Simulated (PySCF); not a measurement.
## CH₁₂F₄N₄Si₅: NMR shielding calculation

System: CH₁₂F₄N₄Si₅, SMILES C[Si@]1(F)N[Si@H](F)N[Si](F)(F)N[Si@H]([SiH3])N1.
Method: GIAO PBE0/6-31G* NMR shielding, non-relativistic, gas phase (PySCF 2.14.0).

The geometry comes from this level: GFN2-xTB. Figures and captions count atoms from 1; the log counts them from 0 in places.

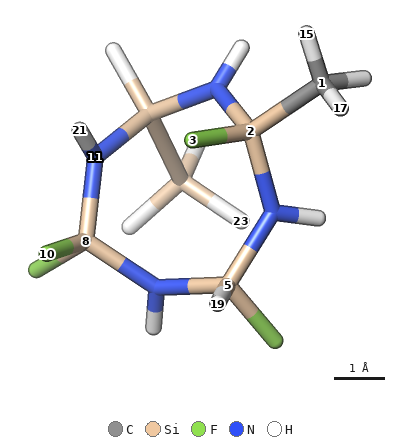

**Figure 1.** The structure (stick view, seen at a tilt; atoms are numbered from 1 in the order of the input).

### Input
```
{"job": {"xc": "PBE0", "basis": "6-31G*", "kind": "nmr", "pop": false}, "charge": 0, "multiplicity": 1}
C      3.228627    -1.476245     0.820807
Si     1.460902    -0.849241     0.624089
F      0.509060    -1.585397     1.707952
N      0.775345    -1.305183    -0.894450
Si    -0.821822    -1.823958    -1.267264
F     -0.819395    -1.943287    -2.878557
N     -2.034791    -0.638908    -0.962633
Si    -2.551846     0.007854     0.533636
F     -3.766321     0.989546     0.165877
F     -3.238467    -1.092200     1.470415
N     -1.376631     0.834177     1.444889
Si    -0.064132     1.841778     0.896810
Si    -0.503113     2.640653    -1.219957
N      1.371987     0.840955     0.943043
H      3.620218    -1.230118     1.801593
H      3.894523    -1.045903     0.081118
H      3.265493    -2.554362     0.711731
H      1.378857    -1.208150    -1.693644
H     -1.127083    -3.134377    -0.727337
H     -2.615957    -0.411006    -1.752959
H     -1.239121     0.447366     2.365696
H      0.143058     2.782088     2.017200
H     -0.047887     1.761491    -2.309014
H     -1.917546     2.935692    -1.471436
H      0.208780     3.913829    -1.446172
H      2.246218     1.325519     1.051841
```

The first line tells a small driver script what to run in PySCF; the rest is the geometry in Å.

Run on 1 CPU thread, shared host.

Launched with:
```bash
OMP_NUM_THREADS=1 python <driver script> task.json out
```

### What the program printed
```
coarse grid: 25240 points
cycle   1  E = -2110.1128870426  dE =  1.685e+00  |g| = 1.247e+00  |ddm| = 4.852e+00
cycle   2  E = -2109.9286859542  dE =  1.842e-01  |g| = 1.635e+00  |ddm| = 2.184e+00
cycle   3  E = -2110.3970699050  dE = -4.684e-01  |g| = 1.063e-01  |ddm| = 1.278e+00
cycle   4  E = -2110.3988477391  dE = -1.778e-03  |g| = 4.920e-02  |ddm| = 1.173e-01
cycle   5  E = -2110.3993553288  dE = -5.076e-04  |g| = 8.938e-03  |ddm| = 4.487e-02
cycle   6  E = -2110.3993730482  dE = -1.772e-05  |g| = 2.791e-03  |ddm| = 9.925e-03
cycle   7  E = -2110.3993749205  dE = -1.872e-06  |g| = 4.749e-04  |ddm| = 2.642e-03
final grid: 225688 points
cycle   8  E = -2110.2953242267  dE = -3.138e-05  |g| = 1.068e-02  |ddm| = 2.619e-02
cycle   9  E = -2110.2953024094  dE =  2.182e-05  |g| = 1.483e-02  |ddm| = 2.093e-02
cycle  10  E = -2110.2953500792  dE = -4.767e-05  |g| = 1.147e-03  |ddm| = 1.232e-02
cycle  11  E = -2110.2953503471  dE = -2.679e-07  |g| = 1.443e-04  |ddm| = 1.001e-03
cycle  12  E = -2110.2953503506  dE = -3.530e-09  |g| = 5.996e-05  |ddm| = 1.672e-04
cycle  13  E = -2110.2953503513  dE = -7.494e-10  |g| = 1.537e-05  |ddm| = 6.144e-05
```

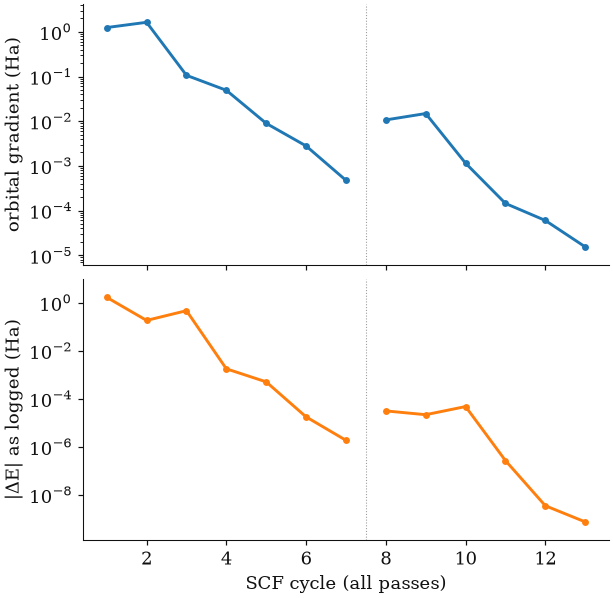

**Figure 2.** Convergence of the self-consistent field: orbital gradient and size of the energy change against the SCF cycle. The dotted line marks the change from a coarse to the final integration grid. The first 7 cycles use a coarse grid, the final grid takes over at cycle 8, and the field converges after 13 cycles in all.

```
converged SCF energy = -2110.2953503513

GIAO shielding tensors (ppm)
atom      isotropic    diamagn.    paramagn.     s11        s22        s33       span
  0 C      196.749     252.724     -55.975    189.388    193.201    207.659     18.272
  1 Si     425.834     885.421    -459.587    399.658    428.589    449.256     49.598
  2 F      329.597     474.691    -145.094    298.112    333.741    356.940     58.828
  3 N      213.839     329.858    -116.019    187.950    206.506    247.061     59.111
  4 Si     427.346     882.604    -455.258    413.306    419.874    448.860     35.554
  5 F      357.442     468.665    -111.223    315.320    352.254    404.750     89.430
  6 N      217.086     327.478    -110.392    193.814    207.062    250.380     56.565
  7 Si     459.110     881.191    -422.081    441.004    452.872    483.453     42.449
  8 F      322.480     466.986    -144.506    279.262    292.375    395.803    116.541
  9 F      323.330     468.266    -144.936    277.075    293.515    399.400    122.324
 10 N      221.934     329.219    -107.285    205.326    224.189    236.287     30.961
 11 Si     418.530     884.613    -466.083    394.763    420.486    440.341     45.578
 12 Si     501.081     885.169    -384.088    489.556    502.159    511.529     21.973
 13 N      215.019     327.210    -112.191    180.176    219.212    245.668     65.493
 14 H       32.350      29.704       2.646     27.452     30.105     39.493     12.041
 15 H       32.591      31.083       1.509     28.105     30.803     38.867     10.762
 16 H       32.244      29.522       2.721     27.358     30.048     39.325     11.968
 17 H       31.703      34.288      -2.584     25.226     29.591     40.294     15.068
 18 H       26.685      30.661      -3.976     23.307     23.855     32.892      9.585
 19 H       30.889      30.246       0.644     24.128     28.363     40.177     16.048
 20 H       30.782      33.038      -2.257     24.803     27.838     39.704     14.900
 21 H       26.406      29.903      -3.497     22.368     24.017     32.834     10.466
 22 H       28.413      34.122      -5.709     24.598     28.954     31.687      7.089
 23 H       28.527      31.476      -2.948     24.282     27.971     33.329      9.047
 24 H       28.759      30.277      -1.519     25.332     25.961     34.982      9.650
 25 H       32.119      32.711      -0.592     24.539     29.851     41.967     17.428
```

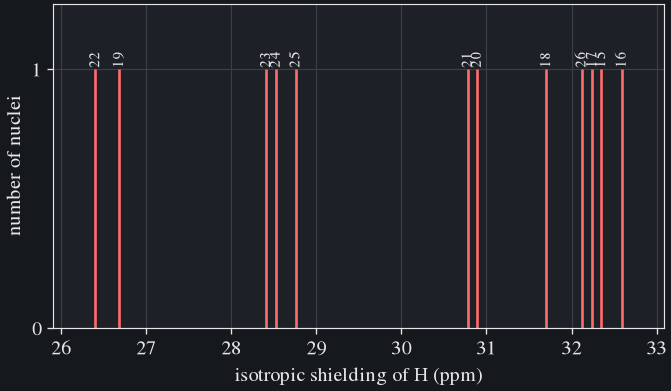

**Figure 3.** Isotropic shieldings of the hydrogen nuclei in this fixed geometry, labelled by atom number; shielding grows to the right, so chemical shift grows to the left. The least shielded is H22 (26.4 ppm), the most shielded H16 (32.6 ppm).

### Results in brief

- outcome: converged
- total energy: −2110.295350 hartree
- HOMO: −7.25 eV
- LUMO: −0.03 eV
- dipole moment: 4.58 D
- isotropic shielding, C: 196.7 ppm
- isotropic shielding, Si: 418.5 to 501.1 ppm
- isotropic shielding, F: 322.5 to 357.4 ppm
- isotropic shielding, N: 213.8 to 221.9 ppm
- isotropic shielding, H: 26.4 to 32.6 ppm
- wall time: 86 s
- peak memory: 1.4 GiB

Hardware: one thread of Arm Neoverse V1. The machine was shared with other jobs.
